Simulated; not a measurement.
# Molecular dynamics, with input and output: CH$_{2}$O$_{2}$S (part 1 of 5)

System: CH$_{2}$O$_{2}$S (disordered cell, 36 atoms in the cell).
Method: DFT PBE-D3(BJ), scalar-relativistic, plane waves, PAW, no spin polarisation.

It belongs to a series of runs on one base structure; here: dynamics from the last frame of the run before.

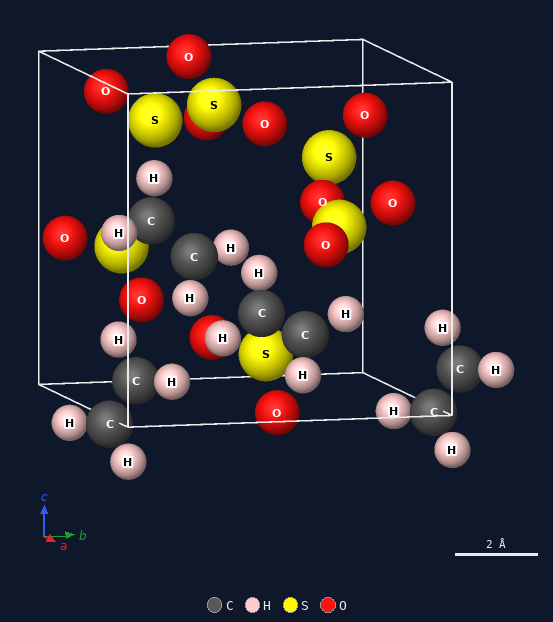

*The input geometry (spheres-only view of the cell of the calculation, seen slightly off an axis).*

Key numbers

| quantity | value |
| --- | --- |
| outcome | finished |
| mean temperature over the second half | 320 K |
| trajectory | 300 steps, 150 fs |
| ensemble | nvt_nose_hoover |
| temperature in the input | 300.0 K |
| time step | 0.5 fs |
| electrons treated | 144 |
| potential energy (free energy of the electrons) (last step) | −13907.4770 eV |
| Fermi energy (last step) | 0.251 eV |
| largest force (length of the vector) (last step) | 3.549 eV/Å |
| hardware | 1 thread of Intel Xeon (Sapphire Rapids), 16 GiB of memory available, shared host |
| wall time | 14 min |
| peak memory | 0.62 GiB |

Remarks

The input asks for low accuracy. The k-point mesh is coarse for a cell of this size, so the results may not be converged. So short a trajectory is not equilibrated.

Input
```yaml
accuracy: low
crystal:
  lattice:
    - [8.203132, 0.0, 0.0]
    - [0.0, 8.203132, 0.0]
    - [0.0, 0.0, 8.203132]
  atoms:
    - { symbol: C, position: [0.39286045, 0.57954799, 0.24294225] }
    - { symbol: C, position: [0.50753329, 0.68295047, 0.19052295] }
    - { symbol: H, position: [0.35896531, 0.46960767, 0.16763305] }
    - { symbol: H, position: [0.31491327, 0.59372545, 0.35413224] }
    - { symbol: H, position: [0.56593298, 0.65956618, 0.07689572] }
    - { symbol: H, position: [0.56217798, 0.79288278, 0.25516878] }
    - { symbol: C, position: [0.88793436, 0.05535134, 0.12281082] }
    - { symbol: C, position: [0.83728425, -0.01213937, -0.01145959] }
    - { symbol: H, position: [0.98532469, 0.14008041, 0.12955912] }
    - { symbol: H, position: [0.84092676, 0.01467914, 0.24206549] }
    - { symbol: H, position: [0.89782137, 0.0293517, -0.1177299] }
    - { symbol: H, position: [0.74947169, -0.11072298, -0.01525784] }
    - { symbol: C, position: [0.62612455, 0.30758965, 0.45302486] }
    - { symbol: C, position: [0.59229732, 0.18420776, 0.56039334] }
    - { symbol: H, position: [0.69180654, 0.27730483, 0.3379043] }
    - { symbol: H, position: [0.58337575, 0.43243417, 0.4700895] }
    - { symbol: H, position: [0.65182978, 0.06875063, 0.53584696] }
    - { symbol: H, position: [0.54655143, 0.20631533, 0.68168656] }
    - { symbol: S, position: [0.17920559, 0.31018102, 0.80459076] }
    - { symbol: O, position: [0.30653952, 0.43241214, 0.82355792] }
    - { symbol: O, position: [0.18301653, 0.15812653, 0.8975169] }
    - { symbol: S, position: [-0.10190993, 0.67979243, 0.56387739] }
    - { symbol: O, position: [-0.0993984, 0.84510463, 0.6299479] }
    - { symbol: O, position: [0.05156475, 0.59744455, 0.53279549] }
    - { symbol: S, position: [0.41077919, 0.78298847, 0.70656777] }
    - { symbol: O, position: [0.47454775, 0.87667656, 0.83807715] }
    - { symbol: O, position: [0.53793031, 0.72764903, 0.58991889] }
    - { symbol: S, position: [0.24520302, 0.18809519, 0.43954796] }
    - { symbol: O, position: [0.23934661, 0.25128751, 0.27552851] }
    - { symbol: O, position: [0.2391384, 0.0157369, 0.46902793] }
    - { symbol: S, position: [0.05885078, 0.68473993, 0.07434293] }
    - { symbol: O, position: [0.11059991, 0.70580758, -0.09512194] }
    - { symbol: O, position: [-0.04738829, 0.54756736, 0.11524204] }
    - { symbol: S, position: [0.69782524, 0.34907535, 0.91576359] }
    - { symbol: O, position: [0.60071496, 0.29805963, 1.050554] }
    - { symbol: O, position: [0.67336119, 0.51221269, 0.85021144] }
basis:
  ecutwfc: 420.0
kpoints:
  mp_grid: { grid: [1, 1, 1] }
hamiltonian:
  xc: pbe
  dispersion: d3bj
scf:
  occupations: { method: fermi_dirac, width: 0.05 }
  lower_state_search: "off"
md:
  timestep: 0.5
  n_steps: 300
  ensemble: nvt_nose_hoover
  temperature: 300.0
  initial_velocities: maxwell_boltzmann
  seed: 173299
  nose_hoover: { tau: 100.0, chain_length: 3 }
```

Launch command:
```bash
dft run input.yaml --threads 1 --pin off --max-ram 3072MiB --backend cpu --events-out ev --progress --plain --runs-dir out
```

What the program printed
```
Warning: md: disabling space-group detection — thermal motion breaks the input geometry's symmetry, so no spatial operation reduces the k-mesh or symmetrises the density; time reversal is kept, so that k and −k are solved as one point where they differ and the mesh holds both, and exact exchange and, on two spinor components, a DFT+U term hold to it where the run has them: on two components no moment then forms, and a state that bears one, which a typed moment (crystal.atoms[].spin; refused beside efield: under a hybrid functional) reaches, can lie lower, under hf by electronvolts; crystal.symmetry.detect: false (a key that needs symmetry detection or time reversal refuses this as the deck is read) with time_reversal: false beside it drops time reversal too
Engine: dft, x86_64-unknown-linux-gnu
Pseudopotentials: kind: paw
Pseudopotential: C, paw, valence charge 4, recommended cutoff 420 eV (normal), C.paw
Pseudopotential: H, paw, valence charge 1, recommended cutoff 420 eV (normal), H.paw
Pseudopotential: S, paw, valence charge 6, recommended cutoff 420 eV (normal), S.paw
Pseudopotential: O, paw, valence charge 6, recommended cutoff 420 eV (normal), O.paw
Functional definition: PBE
  parameter kappa = 0.804
  parameter beta = 0.06672455060314922
  exchange = pbe_x(kappa = kappa, mu = beta*pi^2/3)
  correlation = pbe_c(beta = beta)
Crystal: 36 atoms, lattice volume = 552.000 Å³
Basis set: ecut = 420 eV, 10827 PW (Γ), exchange–correlation on 120×120×120 points (8 copies of the dense FFT grid, shifted against one another)
Bands: 108, of which v1, the nominal top of the filled ones, is band 72 counted from 1 (71 counted from 0)
Symmetry: 1 space group operations
k-points: 1
Non-local potential: C, projectors of the file, l = 0: 2, l = 1: 2, l = 2: 1
Non-local potential: H, projectors of the file, l = 0: 2, l = 1: 1
Non-local potential: S, projectors of the file, l = 0: 2, l = 1: 2, l = 2: 2
Non-local potential: O, projectors of the file, l = 0: 2, l = 1: 2, l = 2: 1
PAW form: soft (Blöchl's): semilocal exchange-correlation on the pseudo side does not see the compensation charge
PAW one-centre angular grid: C, 110 points (default); XC on 64 Gauss nodes
PAW one-centre angular grid: H, 110 points (default); XC on 64 Gauss nodes
PAW one-centre angular grid: S, 110 points (default); XC on 64 Gauss nodes
PAW one-centre angular grid: O, 110 points (default); XC on 64 Gauss nodes
Initial density: superposition of atomic densities (neutral atoms: chi_scale 0, normalization atom), corrected by the library's trained network
Initial wavefunctions: pseudopotential atomic-orbital guess
Functional: x = pbe(κ = 0.804, μ = 0.2195149727645171), c = pbe(β = 0.06672455060314922)
SCF iter   1: F=—  HF=-13907.883151 eV  |F-HF|=—  |Δ(HF+E_count)|=         —  Δρ=8.45e-3  dr2=7.86e-1  ethr=1.77e-3  ⟨swp⟩=6.0  Hψ=514  notcnv=0  defer=10
preconditioner: auto → Resta (q_TF=auto, 2.181 Å⁻¹)  ε∞=2.9  [insulator: Δε(μ)=2.902 eV  Ē_g=13.029 eV  σ=0.050 eV  W_gap=1.00  n_scr=92 (ndim 8)  ℏωp=18.2 eV  f_vac=0.205  D(μ)=0.00/eV (n_scr^D=0)  ε∞_Penn≈2.9]
SCF iter   2: F=—  HF=-13907.631537 eV  |F-HF|=—  |Δ(HF+E_count)|=   2.52e-1  Δρ=4.56e-3  dr2=2.03e-1  ethr=5.46e-4  ⟨swp⟩=2.0  Hψ=142  notcnv=0  defer=30
SCF iter   3: F=—  HF=-13907.584702 eV  |F-HF|=—  |Δ(HF+E_count)|=   4.68e-2  Δρ=4.16e-3  dr2=1.24e-1  ethr=1.41e-4  ⟨swp⟩=2.0  Hψ=148  notcnv=0  defer=30
SCF iter   4: F=—  HF=-13907.560173 eV  |F-HF|=—  |Δ(HF+E_count)|=   2.45e-2  Δρ=1.75e-3  dr2=2.14e-2  ethr=8.59e-5  ⟨swp⟩=3.0  Hψ=176  notcnv=0  defer=28
SCF iter   5: F=—  HF=-13907.556375 eV  |F-HF|=—  |Δ(HF+E_count)|=   3.80e-3  Δρ=8.99e-4  dr2=4.77e-3  ethr=1.49e-5  ⟨swp⟩=2.0  Hψ=121  notcnv=0  defer=28
SCF iter   6: F=—  HF=-13907.555597 eV  |F-HF|=—  |Δ(HF+E_count)|=   7.77e-4  Δρ=2.62e-4  dr2=4.27e-4  ethr=3.31e-6  ⟨swp⟩=2.0  Hψ=123  notcnv=0  defer=28
SCF iter   7: F=—  HF=-13907.555731 eV  |F-HF|=—  |Δ(HF+E_count)|=   1.34e-4  Δρ=2.22e-4  dr2=2.71e-4  ethr=2.97e-7  ⟨swp⟩=2.0  Hψ=150  notcnv=0  defer=28
SCF iter   8: F=—  HF=-13907.555717 eV  |F-HF|=—  |Δ(HF+E_count)|=   1.43e-5  Δρ=5.97e-5  dr2=2.06e-5  ethr=1.88e-7  ⟨swp⟩=2.0  Hψ=147  notcnv=0  defer=28
SCF iter   9: F=—  HF=-13907.556414 eV  |F-HF|=—  |Δ(HF+E_count)|=   6.97e-4  Δρ=2.17e-5  dr2=2.54e-6  ethr=1.43e-8  ⟨swp⟩=2.0  Hψ=156  notcnv=0  defer=28
SCF iter  10: F=—  HF=-13907.556415 eV  |F-HF|=—  |Δ(HF+E_count)|=   1.02e-6  Δρ=1.30e-5  dr2=8.87e-7  ethr=1.77e-9  ⟨swp⟩=2.0  Hψ=141  notcnv=0  defer=28
SCF iter  11: F=—  HF=-13907.556415 eV  |F-HF|=—  |Δ(HF+E_count)|=   1.78e-7  Δρ=5.47e-6  dr2=1.68e-7  ethr=6.16e-10  ⟨swp⟩=2.0  Hψ=144  notcnv=0  defer=28
SCF iter  12: F=-13907.556415 eV  HF=-13907.556415 eV  |F-HF|=1.61e-9  |Δ(HF+E_count)|=   9.73e-9  Δρ=2.45e-6  dr2=3.31e-8  ethr=2.50e-11  ⟨swp⟩=3.0  Hψ=357  notcnv=0
SCF 1 converged in 12 iterations: F = -13907.556415 eV  dr2 = 3.31e-8
  greatest PAW one-centre occupation: 0.887 electrons in one spin orbital (limit 2), on the O atom at site 34 (counted from 0), in its partial waves of l = 0
md step     0: t =     0.00 fs  T =   300.0 K  F+E_penalty+E_count = -13907.55641527 eV  E_kin = 1.357230 eV  conserved = -13906.19918528 eV  (12 SCF iters)
Initial density: handed on by an earlier stage of this run
Initial wavefunctions: those handed on with the density
iter 1 solved again at ethr=7.85e-6 eV; its pass at ethr=3.10e-3 eV (dr2=1.13e-2 eV) is discarded
SCF iter   1: F=—  HF=-13907.536274 eV  |F-HF|=—  |Δ(HF+E_count)|=         —  Δρ=1.88e-3  dr2=1.21e-2  ethr=7.85e-6  ⟨swp⟩=4.0  Hψ=455  notcnv=0
preconditioner: auto → Resta (q_TF=auto, 2.181 Å⁻¹)  ε∞=2.9  [insulator: Δε(μ)=1.971 eV  Ē_g=13.044 eV  σ=0.050 eV  W_gap=1.00  n_scr=92 (ndim 8)  ℏωp=18.2 eV  f_vac=0.203  D(μ)=0.00/eV (n_scr^D=0)  ε∞_Penn≈2.9]
SCF iter   2: F=—  HF=-13907.533850 eV  |F-HF|=—  |Δ(HF+E_count)|=   2.42e-3  Δρ=8.73e-4  dr2=1.98e-3  ethr=7.85e-6  ⟨swp⟩=2.0  Hψ=168  notcnv=0
SCF iter   3: F=—  HF=-13907.533559 eV  |F-HF|=—  |Δ(HF+E_count)|=   2.91e-4  Δρ=3.52e-4  dr2=3.50e-4  ethr=1.38e-6  ⟨swp⟩=2.0  Hψ=168  notcnv=0
SCF iter   4: F=—  HF=-13907.533514 eV  |F-HF|=—  |Δ(HF+E_count)|=   4.51e-5  Δρ=1.27e-4  dr2=8.76e-5  ethr=2.43e-7  ⟨swp⟩=2.0  Hψ=166  notcnv=0
SCF iter   5: F=—  HF=-13907.533507 eV  |F-HF|=—  |Δ(HF+E_count)|=   7.11e-6  Δρ=4.45e-5  dr2=1.03e-5  ethr=6.08e-8  ⟨swp⟩=2.0  Hψ=147  notcnv=0
SCF iter   6: F=—  HF=-13907.534203 eV  |F-HF|=—  |Δ(HF+E_count)|=   6.97e-4  Δρ=1.52e-5  dr2=1.59e-6  ethr=7.13e-9  ⟨swp⟩=2.0  Hψ=128  notcnv=0
SCF iter   7: F=—  HF=-13907.534204 eV  |F-HF|=—  |Δ(HF+E_count)|=   1.57e-7  Δρ=7.48e-6  dr2=3.85e-7  ethr=1.11e-9  ⟨swp⟩=2.0  Hψ=152  notcnv=0
SCF iter   8: F=—  HF=-13907.534204 eV  |F-HF|=—  |Δ(HF+E_count)|=   6.51e-8  Δρ=4.26e-6  dr2=1.13e-7  ethr=2.68e-10  ⟨swp⟩=3.0  Hψ=198  notcnv=0
SCF iter   9: F=-13907.534204 eV  HF=-13907.534204 eV  |F-HF|=6.26e-9  |Δ(HF+E_count)|=   2.75e-9  Δρ=1.82e-6  dr2=1.92e-8  ethr=2.50e-11  ⟨swp⟩=4.0  Hψ=313  notcnv=0
SCF 2 converged in 9 iterations: F = -13907.534204 eV  dr2 = 1.92e-8
[...]
md step     1: t =     0.50 fs  T =   295.1 K  F+E_penalty+E_count = -13907.53420365 eV  E_kin = 1.335227 eV  conserved = -13906.19897698 eV  (9 SCF iters)
[... from here on the SCF iterations and repeated set-up lines of each step are left out, up to the last step ...]
md step     2: t =     1.00 fs  T =   290.4 K  F+E_penalty+E_count = -13907.51249583 eV  E_kin = 1.313713 eV  conserved = -13906.19878429 eV  (9 SCF iters)
md step     3: t =     1.50 fs  T =   286.4 K  F+E_penalty+E_count = -13907.49440264 eV  E_kin = 1.295772 eV  conserved = -13906.19863485 eV  (9 SCF iters)
md step     4: t =     2.00 fs  T =   283.8 K  F+E_penalty+E_count = -13907.48235644 eV  E_kin = 1.283813 eV  conserved = -13906.19855373 eV  (9 SCF iters)
md step     5: t =     2.50 fs  T =   282.7 K  F+E_penalty+E_count = -13907.47769092 eV  E_kin = 1.279140 eV  conserved = -13906.19857092 eV  (5 SCF iters)
md step     6: t =     3.00 fs  T =   283.3 K  F+E_penalty+E_count = -13907.48020402 eV  E_kin = 1.281536 eV  conserved = -13906.19870121 eV  (4 SCF iters)
md step     7: t =     3.50 fs  T =   284.9 K  F+E_penalty+E_count = -13907.48797977 eV  E_kin = 1.289116 eV  conserved = -13906.19891415 eV  (4 SCF iters)
md step     8: t =     4.00 fs  T =   287.1 K  F+E_penalty+E_count = -13907.49786238 eV  E_kin = 1.298796 eV  conserved = -13906.19913608 eV  (4 SCF iters)
md step     9: t =     4.50 fs  T =   289.0 K  F+E_penalty+E_count = -13907.50654380 eV  E_kin = 1.307344 eV  conserved = -13906.19929328 eV  (4 SCF iters)
md step    10: t =     5.00 fs  T =   290.1 K  F+E_penalty+E_count = -13907.51165665 eV  E_kin = 1.312423 eV  conserved = -13906.19935239 eV  (9 SCF iters)
md step    11: t =     5.50 fs  T =   290.2 K  F+E_penalty+E_count = -13907.51229223 eV  E_kin = 1.313118 eV  conserved = -13906.19932090 eV  (5 SCF iters)
md step    12: t =     6.00 fs  T =   289.5 K  F+E_penalty+E_count = -13907.50893087 eV  E_kin = 1.309886 eV  conserved = -13906.19922152 eV  (4 SCF iters)
md step    13: t =     6.50 fs  T =   288.3 K  F+E_penalty+E_count = -13907.50308933 eV  E_kin = 1.304214 eV  conserved = -13906.19908451 eV  (4 SCF iters)
md step    14: t =     7.00 fs  T =   286.9 K  F+E_penalty+E_count = -13907.49677242 eV  E_kin = 1.298053 eV  conserved = -13906.19896306 eV  (4 SCF iters)
md step    15: t =     7.50 fs  T =   285.8 K  F+E_penalty+E_count = -13907.49165452 eV  E_kin = 1.293017 eV  conserved = -13906.19891811 eV  (5 SCF iters)
md step    16: t =     8.00 fs  T =   285.0 K  F+E_penalty+E_count = -13907.48822241 eV  E_kin = 1.289570 eV  conserved = -13906.19897374 eV  (5 SCF iters)
md step    17: t =     8.50 fs  T =   284.4 K  F+E_penalty+E_count = -13907.48544898 eV  E_kin = 1.286719 eV  conserved = -13906.19909409 eV  (4 SCF iters)
md step    18: t =     9.00 fs  T =   283.5 K  F+E_penalty+E_count = -13907.48134217 eV  E_kin = 1.282548 eV  conserved = -13906.19920496 eV  (4 SCF iters)
md step    19: t =     9.50 fs  T =   281.9 K  F+E_penalty+E_count = -13907.47405012 eV  E_kin = 1.275265 eV  conserved = -13906.19924541 eV  (4 SCF iters)
md step    20: t =    10.00 fs  T =   279.4 K  F+E_penalty+E_count = -13907.46278840 eV  E_kin = 1.264100 eV  conserved = -13906.19920293 eV  (9 SCF iters)
md step    21: t =    10.50 fs  T =   276.2 K  F+E_penalty+E_count = -13907.44806436 eV  E_kin = 1.249526 eV  conserved = -13906.19910936 eV  (5 SCF iters)
md step    22: t =    11.00 fs  T =   272.5 K  F+E_penalty+E_count = -13907.43125004 eV  E_kin = 1.232878 eV  conserved = -13906.19900513 eV  (4 SCF iters)
md step    23: t =    11.50 fs  T =   268.7 K  F+E_penalty+E_count = -13907.41401353 eV  E_kin = 1.215810 eV  conserved = -13906.19890279 eV  (4 SCF iters)
md step    24: t =    12.00 fs  T =   265.3 K  F+E_penalty+E_count = -13907.39810882 eV  E_kin = 1.200095 eV  conserved = -13906.19878536 eV  (4 SCF iters)
md step    25: t =    12.50 fs  T =   262.5 K  F+E_penalty+E_count = -13907.38558403 eV  E_kin = 1.187796 eV  conserved = -13906.19863683 eV  (5 SCF iters)
md step    26: t =    13.00 fs  T =   261.1 K  F+E_penalty+E_count = -13907.37894836 eV  E_kin = 1.181400 eV  conserved = -13906.19848163 eV  (5 SCF iters)
md step    27: t =    13.50 fs  T =   261.6 K  F+E_penalty+E_count = -13907.38073914 eV  E_kin = 1.183375 eV  conserved = -13906.19839033 eV  (4 SCF iters)
md step    28: t =    14.00 fs  T =   264.2 K  F+E_penalty+E_count = -13907.39245267 eV  E_kin = 1.195146 eV  conserved = -13906.19843260 eV  (5 SCF iters)
md step    29: t =    14.50 fs  T =   268.8 K  F+E_penalty+E_count = -13907.41351671 eV  E_kin = 1.216131 eV  conserved = -13906.19862110 eV  (5 SCF iters)
md step    30: t =    15.00 fs  T =   274.9 K  F+E_penalty+E_count = -13907.44110540 eV  E_kin = 1.243559 eV  conserved = -13906.19889969 eV  (9 SCF iters)
md step    31: t =    15.50 fs  T =   281.4 K  F+E_penalty+E_count = -13907.47095316 eV  E_kin = 1.273250 eV  conserved = -13906.19918193 eV  (5 SCF iters)
md step    32: t =    16.00 fs  T =   287.5 K  F+E_penalty+E_count = -13907.49866782 eV  E_kin = 1.300890 eV  conserved = -13906.19938922 eV  (4 SCF iters)
md step    33: t =    16.50 fs  T =   292.5 K  F+E_penalty+E_count = -13907.52099826 eV  E_kin = 1.323283 eV  conserved = -13906.19946421 eV  (5 SCF iters)
md step    34: t =    17.00 fs  T =   296.0 K  F+E_penalty+E_count = -13907.53671194 eV  E_kin = 1.339207 eV  conserved = -13906.19939621 eV  (4 SCF iters)
md step    35: t =    17.50 fs  T =   298.3 K  F+E_penalty+E_count = -13907.54671033 eV  E_kin = 1.349500 eV  conserved = -13906.19924604 eV  (4 SCF iters)
md step    36: t =    18.00 fs  T =   299.8 K  F+E_penalty+E_count = -13907.55311523 eV  E_kin = 1.356177 eV  conserved = -13906.19911918 eV  (5 SCF iters)
md step    37: t =    18.50 fs  T =   300.8 K  F+E_penalty+E_count = -13907.55771691 eV  E_kin = 1.360951 eV  conserved = -13906.19909386 eV  (5 SCF iters)
md step    38: t =    19.00 fs  T =   301.5 K  F+E_penalty+E_count = -13907.56082054 eV  E_kin = 1.364130 eV  conserved = -13906.19916562 eV  (5 SCF iters)
md step    39: t =    19.50 fs  T =   301.6 K  F+E_penalty+E_count = -13907.56129452 eV  E_kin = 1.364656 eV  conserved = -13906.19926085 eV  (5 SCF iters)
md step    40: t =    20.00 fs  T =   300.9 K  F+E_penalty+E_count = -13907.55763903 eV  E_kin = 1.361106 eV  conserved = -13906.19930219 eV  (9 SCF iters)
md step    41: t =    20.50 fs  T =   299.0 K  F+E_penalty+E_count = -13907.54912904 eV  E_kin = 1.352775 eV  conserved = -13906.19926885 eV  (4 SCF iters)
md step    42: t =    21.00 fs  T =   296.2 K  F+E_penalty+E_count = -13907.53617182 eV  E_kin = 1.340030 eV  conserved = -13906.19920167 eV  (5 SCF iters)
md step    43: t =    21.50 fs  T =   292.6 K  F+E_penalty+E_count = -13907.51975816 eV  E_kin = 1.323804 eV  conserved = -13906.19915845 eV  (5 SCF iters)
md step    44: t =    22.00 fs  T =   288.4 K  F+E_penalty+E_count = -13907.50065188 eV  E_kin = 1.304845 eV  conserved = -13906.19915637 eV  (4 SCF iters)
md step    45: t =    22.50 fs  T =   283.7 K  F+E_penalty+E_count = -13907.47917508 eV  E_kin = 1.283525 eV  conserved = -13906.19914469 eV  (4 SCF iters)
md step    46: t =    23.00 fs  T =   278.6 K  F+E_penalty+E_count = -13907.45592800 eV  E_kin = 1.260524 eV  conserved = -13906.19904497 eV  (4 SCF iters)
md step    47: t =    23.50 fs  T =   273.6 K  F+E_penalty+E_count = -13907.43287220 eV  E_kin = 1.237833 eV  conserved = -13906.19882839 eV  (4 SCF iters)
md step    48: t =    24.00 fs  T =   269.5 K  F+E_penalty+E_count = -13907.41368912 eV  E_kin = 1.219067 eV  conserved = -13906.19856196 eV  (5 SCF iters)
md step    49: t =    24.50 fs  T =   267.1 K  F+E_penalty+E_count = -13907.40274116 eV  E_kin = 1.208461 eV  conserved = -13906.19837626 eV  (5 SCF iters)
md step    50: t =    25.00 fs  T =   267.2 K  F+E_penalty+E_count = -13907.40311094 eV  E_kin = 1.208992 eV  conserved = -13906.19837695 eV  (9 SCF iters)
md step    51: t =    25.50 fs  T =   269.9 K  F+E_penalty+E_count = -13907.41499063 eV  E_kin = 1.220836 eV  conserved = -13906.19858156 eV  (5 SCF iters)
md step    52: t =    26.00 fs  T =   274.3 K  F+E_penalty+E_count = -13907.43536534 eV  E_kin = 1.241044 eV  conserved = -13906.19892660 eV  (4 SCF iters)
md step    53: t =    26.50 fs  T =   279.5 K  F+E_penalty+E_count = -13907.45894497 eV  E_kin = 1.264430 eV  conserved = -13906.19930773 eV  (5 SCF iters)
md step    54: t =    27.00 fs  T =   284.1 K  F+E_penalty+E_count = -13907.47977217 eV  E_kin = 1.285150 eV  conserved = -13906.19960932 eV  (5 SCF iters)
md step    55: t =    27.50 fs  T =   287.0 K  F+E_penalty+E_count = -13907.49303615 eV  E_kin = 1.298492 eV  conserved = -13906.19973289 eV  (4 SCF iters)
md step    56: t =    28.00 fs  T =   287.9 K  F+E_penalty+E_count = -13907.49659889 eV  E_kin = 1.302348 eV  conserved = -13906.19964482 eV  (4 SCF iters)
md step    57: t =    28.50 fs  T =   286.8 K  F+E_penalty+E_count = -13907.49149148 eV  E_kin = 1.297684 eV  conserved = -13906.19941019 eV  (4 SCF iters)
md step    58: t =    29.00 fs  T =   284.6 K  F+E_penalty+E_count = -13907.48096569 eV  E_kin = 1.287626 eV  conserved = -13906.19915235 eV  (5 SCF iters)
md step    59: t =    29.50 fs  T =   282.0 K  F+E_penalty+E_count = -13907.46870845 eV  E_kin = 1.275771 eV  conserved = -13906.19896257 eV  (5 SCF iters)
md step    60: t =    30.00 fs  T =   279.6 K  F+E_penalty+E_count = -13907.45747798 eV  E_kin = 1.264866 eV  conserved = -13906.19885159 eV  (9 SCF iters)
```
